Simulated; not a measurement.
# KZr5Cu: one candidate structure, part 2 of 3

Aim: relax KZr5Cu from this start, ZnPd5Se type (P4/mmm, No. 123), and see where it ends.

DFT PBE, scalar-relativistic, plane waves, PAW. Earlier steps stand in the parts before.

### 3 Rough relaxation on the coarse mesh

The input, input.yaml:

```yaml
crystal:
  lattice:
    - [4.1762412289, 0.0, 0.0]
    - [0.0, 4.1762412289, 0.0]
    - [0.0, 0.0, 7.3349480729]
  atoms:
    - { symbol: K, position: [0.5, 0.5, 0.0] }
    - { symbol: Zr, position: [0.5, 0.0, 0.7262] }
    - { symbol: Zr, position: [0.0, 0.5, 0.7262] }
    - { symbol: Zr, position: [0.5, 0.0, 0.2738] }
    - { symbol: Zr, position: [0.0, 0.5, 0.2738] }
    - { symbol: Zr, position: [0.0, 0.0, 0.0] }
    - { symbol: Cu, position: [0.0, 0.0, 0.5] }
basis:
  ecutwfc: 420
kpoints:
  mp_grid: { grid: [4, 4, 4] }
hamiltonian:
  xc: pbe
scf:
  occupations: { method: gaussian, width: 0.1 }
  lower_state_search: "off"
output:
  forces: true
  stress: true
  eigenvalues: true
relax:
  adjacent_minimum: "off"
  f_tol: 0.04
  max_steps: 70
  cell: { stress_tol: 0.4 }
```

On the command line:

```bash
$ dft run input.yaml --threads 1 --pin off --max-ram 2560MiB --backend cpu --events-out ev --progress --plain --runs-dir out
```

Standard output:

```text
Warning: RAYON_NUM_THREADS=1 ignored (pool sized by the plan → 1); use --threads N
Engine: dft, aarch64-unknown-linux-gnu
Pseudopotentials: kind: paw
Pseudopotential: K, paw, valence charge 9, recommended cutoff 420 eV (normal), K.paw
Pseudopotential: Zr, paw, valence charge 12, recommended cutoff 420 eV (normal), Zr.paw
Pseudopotential: Cu, paw, valence charge 19, recommended cutoff 420 eV (normal), Cu.paw
Functional definition: PBE
  parameter kappa = 0.804
  parameter beta = 0.06672455060314922
  exchange = pbe_x(kappa = kappa, mu = beta*pi^2/3)
  correlation = pbe_c(beta = beta)
Crystal: 7 atoms, lattice volume = 127.929 Å³
Basis set: ecut = 420 eV, 2481 PW (Γ), exchange–correlation on 60×60×100 points (8 copies of the dense FFT grid, shifted against one another)
Bands: 53, of which v1, the nominal top of the filled ones, is band 44 counted from 1 (43 counted from 0)
Symmetry: 16 space group operations
Space group: P4/mmm (ITA 123), of the structure as read, at distance tolerance 5.0e-5 Å
k-points: 18 of 64
Non-local potential: K, projectors of the file, l = 0: 3, l = 1: 2, l = 2: 2
Non-local potential: Zr, projectors of the file, l = 0: 3, l = 1: 2, l = 2: 2, l = 3: 2
Non-local potential: Cu, projectors of the file, l = 0: 3, l = 1: 2, l = 2: 3, l = 3: 1
PAW form: soft (Blöchl's): semilocal exchange-correlation on the pseudo side does not see the compensation charge
PAW one-centre angular grid: K, 110 points (default); XC on 64 Gauss nodes
PAW one-centre angular grid: Zr, 590 points (default); XC on 64 Gauss nodes
PAW one-centre angular grid: Cu, 590 points (default); XC on 64 Gauss nodes
Initial density: superposition of atomic densities (neutral atoms: chi_scale 0, normalization atom), corrected by the library's trained network
Initial wavefunctions: pseudopotential atomic-orbital guess
Functional: x = pbe(κ = 0.804, μ = 0.2195149727645171), c = pbe(β = 0.06672455060314922)
SCF iter   1: F=—  HF=-29074.193167 eV  |F-HF|=—  |Δ(HF+E_count)|=         —  Δρ=6.18e-3  dr2=5.53e-2  ethr=1.77e-3  ⟨swp⟩=6.2  Hψ=3139  notcnv=0  defer=1
preconditioner: auto → Kerker (q_TF=auto, 2.563 Å⁻¹)  [metal: Δε(μ)=0.116 eV  Ē_g=5.775 eV  σ=0.100 eV  W_gap=0.47  n_scr=36 (ndim 8)  ℏωp=20.2 eV  f_vac=0.000  D(μ)=4.68/eV (n_scr^D=38)]
SCF iter   2: F=—  HF=-29074.186013 eV  |F-HF|=—  |Δ(HF+E_count)|=   7.15e-3  Δρ=3.50e-3  dr2=2.08e-2  ethr=6.28e-5  ⟨swp⟩=2.4  Hψ=1487  notcnv=0  defer=2
SCF iter   3: F=—  HF=-29074.181290 eV  |F-HF|=—  |Δ(HF+E_count)|=   4.72e-3  Δρ=2.75e-3  dr2=6.62e-3  ethr=2.37e-5  ⟨swp⟩=2.7  Hψ=1634  notcnv=0  defer=2
SCF iter   4: F=—  HF=-29074.179885 eV  |F-HF|=—  |Δ(HF+E_count)|=   1.41e-3  Δρ=5.65e-4  dr2=4.14e-4  ethr=7.52e-6  ⟨swp⟩=2.0  Hψ=1631  notcnv=0  defer=2
SCF iter   5: F=—  HF=-29074.179794 eV  |F-HF|=—  |Δ(HF+E_count)|=   9.17e-5  Δρ=1.74e-4  dr2=6.50e-5  ethr=4.71e-7  ⟨swp⟩=2.0  Hψ=1204  notcnv=0  defer=2
SCF iter   6: F=—  HF=-29074.179762 eV  |F-HF|=—  |Δ(HF+E_count)|=   3.18e-5  Δρ=4.72e-5  dr2=7.49e-6  ethr=7.39e-8  ⟨swp⟩=2.0  Hψ=1125  notcnv=0  defer=5
SCF iter   7: F=—  HF=-29074.179761 eV  |F-HF|=—  |Δ(HF+E_count)|=   8.71e-7  Δρ=2.30e-5  dr2=9.89e-7  ethr=8.52e-9  ⟨swp⟩=2.0  Hψ=1174  notcnv=0  defer=5
SCF iter   8: F=-29074.179761 eV  HF=-29074.179761 eV  |F-HF|=9.47e-9  |Δ(HF+E_count)|=   1.30e-7  Δρ=3.81e-6  dr2=2.23e-8  ethr=1.14e-10  ⟨swp⟩=8.1  Hψ=4138  notcnv=0
SCF 1 converged in 8 iterations: F = -29074.179761 eV  dr2 = 2.23e-8
relax step   1: F+E_penalty+E_count = -29074.17976092 eV  Δ(F+E_penalty+E_count) = +0.000e0 eV  max|allowed force component| = 1.696e0 eV/Å  Δτ_max = 0.0000 Å  P = +27.470 GPa  Ω = 127.929 Å³  (8 SCF iters, dr2 threshold 1.00e-7 eV, accepted)
Crystal: 7 atoms, lattice volume = 147.003 Å³
Basis set: ecut = 420 eV, 2937 PW (Γ), exchange–correlation on 60×60×100 points (8 copies of the dense FFT grid, shifted against one another)
Initial density: handed on by an earlier stage of this run
Initial wavefunctions: those handed on with the density
SCF iter   1: F=—  HF=-29078.368189 eV  |F-HF|=—  |Δ(HF+E_count)|=         —  Δρ=5.12e-2  dr2=1.63e1  ethr=3.10e-3  ⟨swp⟩=9.3  Hψ=3999  notcnv=0
preconditioner: auto → Kerker (q_TF=auto, 2.505 Å⁻¹)  [metal: Δε(μ)=0.040 eV  Ē_g=5.892 eV  σ=0.100 eV  W_gap=0.22  n_scr=38 (ndim 8)  ℏωp=18.9 eV  f_vac=0.000  D(μ)=6.76/eV (n_scr^D=58)]
SCF iter   2: F=—  HF=-29077.207171 eV  |F-HF|=—  |Δ(HF+E_count)|=    1.16e0  Δρ=2.26e-2  dr2=3.01e0  ethr=3.10e-3  ⟨swp⟩=3.1  Hψ=1563  notcnv=0  defer=39
SCF iter   3: F=—  HF=-29076.862394 eV  |F-HF|=—  |Δ(HF+E_count)|=   3.45e-1  Δρ=1.16e-2  dr2=6.93e-1  ethr=3.10e-3  ⟨swp⟩=2.5  Hψ=1492  notcnv=0  defer=39
SCF iter   4: F=—  HF=-29076.800025 eV  |F-HF|=—  |Δ(HF+E_count)|=   6.24e-2  Δρ=6.74e-3  dr2=5.62e-2  ethr=7.88e-4  ⟨swp⟩=2.0  Hψ=1294  notcnv=0  defer=44
SCF iter   5: F=—  HF=-29076.800106 eV  |F-HF|=—  |Δ(HF+E_count)|=   8.02e-5  Δρ=5.77e-3  dr2=6.88e-2  ethr=6.39e-5  ⟨swp⟩=2.1  Hψ=1548  notcnv=0  defer=41
SCF iter   6: F=—  HF=-29076.796180 eV  |F-HF|=—  |Δ(HF+E_count)|=   3.93e-3  Δρ=7.69e-4  dr2=1.65e-3  ethr=6.39e-5  ⟨swp⟩=2.0  Hψ=1147  notcnv=0  defer=41
SCF iter   7: F=—  HF=-29076.796120 eV  |F-HF|=—  |Δ(HF+E_count)|=   5.98e-5  Δρ=4.39e-4  dr2=3.04e-4  ethr=1.88e-6  ⟨swp⟩=2.0  Hψ=1124  notcnv=0  defer=41
SCF iter   8: F=—  HF=-29076.796045 eV  |F-HF|=—  |Δ(HF+E_count)|=   7.54e-5  Δρ=1.24e-4  dr2=2.20e-5  ethr=3.46e-7  ⟨swp⟩=2.0  Hψ=1177  notcnv=0  defer=41
SCF iter   9: F=—  HF=-29076.796044 eV  |F-HF|=—  |Δ(HF+E_count)|=   4.92e-7  Δρ=9.01e-5  dr2=1.55e-5  ethr=2.50e-8  ⟨swp⟩=1.7  Hψ=973  notcnv=0  defer=41
SCF iter  10: F=-29076.796043 eV  HF=-29076.796043 eV  |F-HF|=3.48e-8  |Δ(HF+E_count)|=   1.46e-6  Δρ=3.67e-6  dr2=3.86e-8  ethr=7.95e-10  ⟨swp⟩=9.8  Hψ=4399  notcnv=0
SCF 2 converged in 10 iterations: F = -29076.796043 eV  dr2 = 3.86e-8
relax step   2: F+E_penalty+E_count = -29076.79604283 eV  Δ(F+E_penalty+E_count) = -2.616e0 eV  max|allowed force component| = 7.253e-1 eV/Å  Δτ_max = 0.1040 Å  P = +9.983 GPa  Ω = 147.003 Å³  energy of the carried Pulay correction = -3.410e-3 eV  (10 SCF iters, dr2 threshold 7.00e-7 eV, accepted)
Crystal: 7 atoms, lattice volume = 160.614 Å³
Basis set: ecut = 420 eV, 3123 PW (Γ), exchange–correlation on 60×60×100 points (8 copies of the dense FFT grid, shifted against one another)
SCF iter   1: F=—  HF=-29078.120655 eV  |F-HF|=—  |Δ(HF+E_count)|=         —  Δρ=3.37e-2  dr2=7.57e0  ethr=3.10e-3  ⟨swp⟩=9.1  Hψ=3310  notcnv=0
preconditioner: auto → Kerker (q_TF=auto, 2.468 Å⁻¹)  [metal: Δε(μ)=0.028 eV  Ē_g=5.418 eV  σ=0.100 eV  W_gap=0.15  n_scr=38 (ndim 8)  ℏωp=18.1 eV  f_vac=0.000  D(μ)=8.16/eV (n_scr^D=66)]
SCF iter   2: F=—  HF=-29077.614002 eV  |F-HF|=—  |Δ(HF+E_count)|=   5.07e-1  Δρ=1.21e-2  dr2=1.13e0  ethr=3.10e-3  ⟨swp⟩=2.7  Hψ=1509  notcnv=0  defer=36
SCF iter   3: F=—  HF=-29077.498428 eV  |F-HF|=—  |Δ(HF+E_count)|=   1.16e-1  Δρ=7.06e-3  dr2=2.22e-1  ethr=1.28e-3  ⟨swp⟩=2.5  Hψ=1486  notcnv=0  defer=39
SCF iter   4: F=—  HF=-29077.478420 eV  |F-HF|=—  |Δ(HF+E_count)|=   2.00e-2  Δρ=3.87e-3  dr2=2.12e-2  ethr=2.52e-4  ⟨swp⟩=2.0  Hψ=1174  notcnv=0  defer=40
SCF iter   5: F=—  HF=-29077.476989 eV  |F-HF|=—  |Δ(HF+E_count)|=   1.43e-3  Δρ=1.91e-3  dr2=7.18e-3  ethr=2.41e-5  ⟨swp⟩=2.0  Hψ=1887  notcnv=0  defer=44
SCF iter   6: F=—  HF=-29077.476341 eV  |F-HF|=—  |Δ(HF+E_count)|=   6.48e-4  Δρ=2.52e-4  dr2=2.29e-4  ethr=8.16e-6  ⟨swp⟩=2.0  Hψ=1093  notcnv=0  defer=44
SCF iter   7: F=—  HF=-29077.476640 eV  |F-HF|=—  |Δ(HF+E_count)|=   3.00e-4  Δρ=2.85e-4  dr2=1.44e-4  ethr=2.61e-7  ⟨swp⟩=2.0  Hψ=1153  notcnv=0  defer=44
SCF iter   8: F=—  HF=-29077.476624 eV  |F-HF|=—  |Δ(HF+E_count)|=   1.68e-5  Δρ=2.31e-5  dr2=2.03e-6  ethr=1.64e-7  ⟨swp⟩=2.0  Hψ=1085  notcnv=0  defer=44
SCF iter   9: F=—  HF=-29077.476624 eV  |F-HF|=—  |Δ(HF+E_count)|=   7.87e-8  Δρ=3.42e-5  dr2=2.38e-6  ethr=7.95e-10  ⟨swp⟩=10.3  Hψ=4233  notcnv=0
SCF iter  10: F=-29077.476623 eV  HF=-29077.476623 eV  |F-HF|=5.57e-9  |Δ(HF+E_count)|=   2.26e-7  Δρ=2.15e-6  dr2=1.07e-8  ethr=7.95e-10  ⟨swp⟩=3.0  Hψ=3444  notcnv=0
SCF 3 converged in 10 iterations: F = -29077.476623 eV  dr2 = 1.07e-8
relax step   3: F+E_penalty+E_count = -29077.47662329 eV  Δ(F+E_penalty+E_count) = -6.806e-1 eV  max|allowed force component| = 2.205e-1 eV/Å  Δτ_max = 0.0832 Å  P = +2.555 GPa  Ω = 160.614 Å³  energy of the carried Pulay correction = -5.570e-3 eV  (10 SCF iters, dr2 threshold 7.00e-7 eV, accepted)
[... 13 lines left out ...]
relax step   4: F+E_penalty+E_count = -29077.54176637 eV  Δ(F+E_penalty+E_count) = -6.514e-2 eV  max|allowed force component| = 2.621e-2 eV/Å  Δτ_max = 0.0354 Å  P = +0.308 GPa  Ω = 166.011 Å³  energy of the carried Pulay correction = -6.372e-3 eV  (8 SCF iters, dr2 threshold 7.00e-7 eV, accepted)
[... 11 lines left out ...]
relax step   5: F+E_penalty+E_count = -29077.54293253 eV  Δ(F+E_penalty+E_count) = -1.166e-3 eV  max|allowed force component| = 2.261e-3 eV/Å  Δτ_max = 0.0051 Å  P = +0.005 GPa  Ω = 166.793 Å³  energy of the carried Pulay correction = -6.485e-3 eV  (6 SCF iters, dr2 threshold 4.61e-7 eV, accepted)
Basis set: ecut = 420 eV, 3307 PW (Γ), exchange–correlation on 64×64×108 points (8 copies of the dense FFT grid, shifted against one another)
Initial wavefunctions: pseudopotential atomic-orbital guess (no wavefunctions were taken with the density)
iter 1 solved again at ethr=7.66e-7 eV; its pass at ethr=3.10e-3 eV (dr2=6.74e-4 eV) is discarded
SCF iter   1: F=—  HF=-29077.554822 eV  |F-HF|=—  |Δ(HF+E_count)|=         —  Δρ=1.56e-3  dr2=1.23e-4  ethr=7.66e-7  ⟨swp⟩=3.1  Hψ=5221  notcnv=0
preconditioner: auto → Kerker (q_TF=auto, 2.452 Å⁻¹)  [metal: Δε(μ)=0.029 eV  Ē_g=4.988 eV  σ=0.100 eV  W_gap=0.16  n_scr=38 (ndim 8)  ℏωp=17.7 eV  f_vac=0.000  D(μ)=8.72/eV (n_scr^D=82)]
SCF iter   2: F=—  HF=-29077.563162 eV  |F-HF|=—  |Δ(HF+E_count)|=   8.34e-3  Δρ=1.24e-3  dr2=1.02e-3  ethr=1.40e-7  ⟨swp⟩=2.1  Hψ=1741  notcnv=0
SCF iter   3: F=—  HF=-29077.565704 eV  |F-HF|=—  |Δ(HF+E_count)|=   2.54e-3  Δρ=2.51e-4  dr2=5.01e-6  ethr=1.40e-7  ⟨swp⟩=2.0  Hψ=1736  notcnv=0
SCF iter   4: F=—  HF=-29077.565883 eV  |F-HF|=—  |Δ(HF+E_count)|=   1.79e-4  Δρ=2.33e-5  dr2=3.12e-7  ethr=5.70e-9  ⟨swp⟩=2.0  Hψ=1749  notcnv=0
SCF iter   5: F=—  HF=-29077.565887 eV  |F-HF|=—  |Δ(HF+E_count)|=   3.64e-6  Δρ=9.69e-6  dr2=2.11e-7  ethr=3.54e-10  ⟨swp⟩=2.0  Hψ=1743  notcnv=0
SCF iter   6: F=—  HF=-29077.565887 eV  |F-HF|=—  |Δ(HF+E_count)|=   5.82e-8  Δρ=4.53e-6  dr2=4.11e-8  ethr=2.40e-10  ⟨swp⟩=2.0  Hψ=1668  notcnv=0
SCF iter   7: F=-29077.565887 eV  HF=-29077.565887 eV  |F-HF|=1.24e-9  |Δ(HF+E_count)|=   4.75e-9  Δρ=6.52e-7  dr2=2.37e-9  ethr=5.09e-12  ⟨swp⟩=2.9  Hψ=3177  notcnv=0
SCF 6 converged in 7 iterations: F = -29077.565887 eV  dr2 = 2.37e-9
relax step   6: F+E_penalty+E_count = -29077.56588700 eV  Δ(F+E_penalty+E_count) = -2.295e-2 eV  max|allowed force component| = 2.958e-3 eV/Å  Δτ_max = 0.0000 Å  P = +0.270 GPa  Ω = 166.793 Å³  stress off target by 2.76e-1 GPa  SCF on the basis re-selected at this cell (its energy is not comparable with the rows above)  (7 SCF iters)
basis re-selected at this cell: Δ(F+E_penalty+E_count) = -2.295e-2 eV, ΔP = +0.265 GPa vs the last step (what re-selecting the basis moved, of the pressure what is left beyond the Pulay correction that the steps carried, after the strain that the cell walked since its last selection, with what the two solves' SCF thresholds leave and, on support functions, any second-order correction that the steps lacked; it is no measure of the basis error at this ecutwfc). The dense FFT grid was sized anew with the basis: this SCF ran on 32×32×54 points, the steps before it on 30×30×50, so part of this shift can come from that change (see relax.cell in the input reference). This SCF's stress stands 2.76e-1 GPa from its target on what of the cell is left free (relax.cell.stress_tol is 4.00e-1 GPa) and its largest allowed force component is 2.96e-3 eV/Å (relax.f_tol is 4.00e-2 eV/Å): within both
SCF converged after 7 iterations
Free energy (F): -29077.565887 eV
Harris-Foulkes:  -29077.565887 eV  (|F-HF|=1.24e-9)
Internal energy: -29077.522269 eV  (E = F + TS)
E sigma→0 (E₀):  -29077.544078 eV
Entropy (-TS):   -0.043618 eV (-6.231 meV/atom)
Fermi energy:    11.755488 eV
--- Per-component energies (eV) ---
  E_band       = -1109.728899
  E_kinetic    = 2212.766990
  E_local      = -10220.365776  (includes V_loc(G=0)·N_el)
  E_nonlocal   = 802.432172
  E_hartree    = 4099.654507
  E_xc         = -1028.926241
  E_vxc        = -1229.775915  (∫ρ·V_xc dr)
  E_paw        = -17210.419862  (= ΣΔE_a)
  E_vpaw       = -874.096148  (= ΣTr[D̂ρ^β])
  E_aug_tail   = 0.000387  (compensation charges beyond the density's cutoff)
  E_ewald      = -7732.664446
  E_smearing   = -0.043618  (= −TS)
  E_closure    = 0.000000  (closes the sum)
  Σ components = -29077.565887   (vs F -29077.565887, Δ=0.00e0)
--- Forces (eV/Å), atoms counted from 1 ---
  atom   1  K      0.00000000     0.00000000     0.00000000
  atom   2  Zr     0.00000000    -0.00000000    -0.00295762
  atom   3  Zr    -0.00000000     0.00000000    -0.00295762
  atom   4  Zr    -0.00000000     0.00000000     0.00295762
  atom   5  Zr     0.00000000    -0.00000000     0.00295762
  atom   6  Zr    -0.00000000    -0.00000000     0.00000000
  atom   7  Cu    -0.00000000     0.00000000     0.00000000
  max |Σ_I F_I| component: 5.20e-18 eV/Å
--- Stress (GPa, compression-positive) ---
        0.266969       0.000000       0.000000
        0.000000       0.266969       0.000000
        0.000000       0.000000       0.275534
  P = ⅓ Tr σ = 0.2698 GPa (2.698 kbar)
--- Band table (eV; the first three rows and the last of 18) ---
  k-point 0: bands = ["-101.2234", "-58.6029", "-58.6029", "-58.5230", "-37.0522", "-37.0068", "-36.9639", "-36.9489", "-36.9288", "-18.2638", "-15.2838", "-15.2701", "-15.2701", "-15.1889", "-15.1889", "-15.1776", "-15.0633", "-15.0434", "-15.0434", "-14.8373", "-14.8072", "-14.8072", "-14.7901", "-14.7901", "-14.7201", "-1.9536", "-1.9140", "-1.9140", "6.2133", "8.2348", "8.3251", "8.3798", "8.5424", "8.5424", "8.7992", "9.3036", "9.7833", "10.2931", "10.5871", "10.6579", "10.6579", "10.9573", "11.2005", "11.2300", "11.2300", "11.4294", "13.0329", "13.7267", "13.7267", "13.7395", "13.8136", "13.8792", "14.4239"]
  k-point 1: bands = ["-101.2234", "-58.6029", "-58.6029", "-58.5230", "-37.0486", "-37.0128", "-36.9639", "-36.9464", "-36.9288", "-18.2636", "-15.3176", "-15.2600", "-15.2600", "-15.2034", "-15.2034", "-15.1761", "-15.0382", "-15.0382", "-14.9986", "-14.8390", "-14.8175", "-14.8175", "-14.7806", "-14.7806", "-14.7513", "-1.9549", "-1.9138", "-1.9138", "6.3631", "8.2235", "8.2803", "8.3423", "8.3832", "8.5443", "8.5443", "9.5738", "9.8925", "10.3792", "10.3792", "10.4091", "10.4389", "10.9121", "11.2289", "11.6116", "11.7853", "11.7853", "13.0596", "13.1119", "13.3743", "13.6025", "13.6025", "13.8271", "13.8271"]
  k-point 2: bands = ["-101.2234", "-58.6029", "-58.6029", "-58.5230", "-37.0435", "-37.0201", "-36.9638", "-36.9443", "-36.9289", "-18.2634", "-15.3429", "-15.2347", "-15.2347", "-15.2328", "-15.2328", "-15.1745", "-15.0333", "-15.0333", "-14.9226", "-14.8406", "-14.8242", "-14.8242", "-14.8023", "-14.7747", "-14.7747", "-1.9562", "-1.9137", "-1.9137", "6.5747", "7.7786", "8.3129", "8.3592", "8.3866", "8.5463", "8.5463", "9.7431", "9.9408", "10.2251", "10.2251", "10.3001", "10.5594", "10.8743", "11.2502", "11.6889", "12.5946", "12.6904", "12.6904", "12.7970", "12.7970", "13.0861", "13.4485", "13.5514", "13.5514"]
  k-point 17: bands = ["-101.2234", "-58.6030", "-58.6030", "-58.5230", "-37.0029", "-37.0029", "-36.9675", "-36.9675", "-36.9570", "-18.2593", "-15.3316", "-15.3277", "-15.2734", "-15.2276", "-15.2276", "-15.1990", "-15.1495", "-15.1495", "-14.8345", "-14.8100", "-14.8100", "-14.8031", "-14.7787", "-14.7431", "-14.7055", "-1.9693", "-1.9693", "-1.9373", "8.1098", "8.2821", "8.2821", "8.2942", "8.3987", "8.7610", "9.2841", "9.2841", "10.0238", "10.7444", "10.9764", "11.3333", "11.3333", "11.7760", "11.7760", "12.1384", "12.5861", "12.6784", "12.6784", "12.6959", "12.6959", "13.1258", "13.1806", "13.4497", "13.4497"]
--- Relaxed structure (5 steps of the walk, 5 accepted, 1 SCFs on fresh bases) ---
  F+E_penalty+E_count = -29077.56588700 eV   max|allowed force component| = 2.958e-3 eV/Å   (the final SCF, on the basis selected at the relaxed cell)
  cell:  # Å, volume = 166.7926 Å³
    - [4.591252411832148, 3.990647233695719e-34, 3.192517786956575e-34]
    - [-3.990647233695719e-34, 4.591252411832148, -3.990647233695719e-34]
    - [1.822334736988792e-33, -7.008979757649201e-34, 7.912510770006953]
  atoms:
    - { symbol: K, position: [0.5, 0.5, -1.1825056283533762e-19] }
    - { symbol: Zr, position: [0.5, 1.7907528703488203e-33, 0.6951552385472524] }
    - { symbol: Zr, position: [2.4292082331571863e-33, 0.5, 0.6951552385472524] }
    - { symbol: Zr, position: [0.5, 1.7907528703488207e-33, 0.3048447614527478] }
    - { symbol: Zr, position: [2.613673625726908e-33, 0.5, 0.3048447614527478] }
    - { symbol: Zr, position: [-5.581165410785979e-33, -1.3381332659241194e-33, -1.1825056283533846e-19] }
    - { symbol: Cu, position: [6.609345090708722e-34, -1.908642932201764e-33, 0.5] }
```

It took 56 s on 1 thread of Arm Neoverse V2, shared host; peak memory 0.48 GiB.

The steps of the relaxation:

```csv
step,energy from step 1 (eV/cell),largest force component (eV/Å),pressure (GPa),volume (Å³)
1,0.0000,1.6958,27.47,127.93
2,-2.6163,0.7253,9.98,147.00
3,-3.2969,0.2205,2.56,160.61
4,-3.3620,0.0262,0.31,166.01
5,-3.3632,0.0023,0.00,166.79
6,-3.3861,0.0030,0.27,166.79
```

Step 1 is the start. Step 6 repeats the geometry before it on a plane-wave basis chosen anew for that cell, so its energy need not be comparable with the rows above.

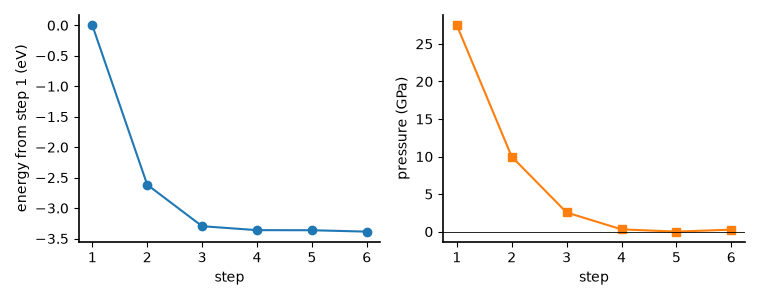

Energy and pressure along the relaxation.

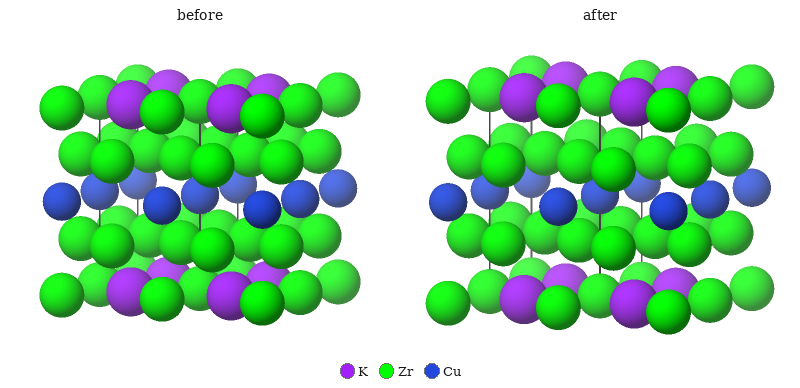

Before and after, at one scale.

|  | before | after | change |
| --- | --- | --- | --- |
| a (Å) | 4.176 | 4.591 | +9.9 % |
| b (Å) | 4.176 | 4.591 | +9.9 % |
| c (Å) | 7.335 | 7.913 | +7.9 % |
| volume (Å³/atom) | 18.28 | 23.83 | +30.4 % |
| shortest distance (Å) | 2.667 | 2.767 | +3.7 % |
| space group (0.01 Å) | P4/mmm | P4/mmm | same |

The run keeps the 16 symmetry operations of the start, so it could not have lowered the symmetry.

(Part 2 of 3 ends here.)
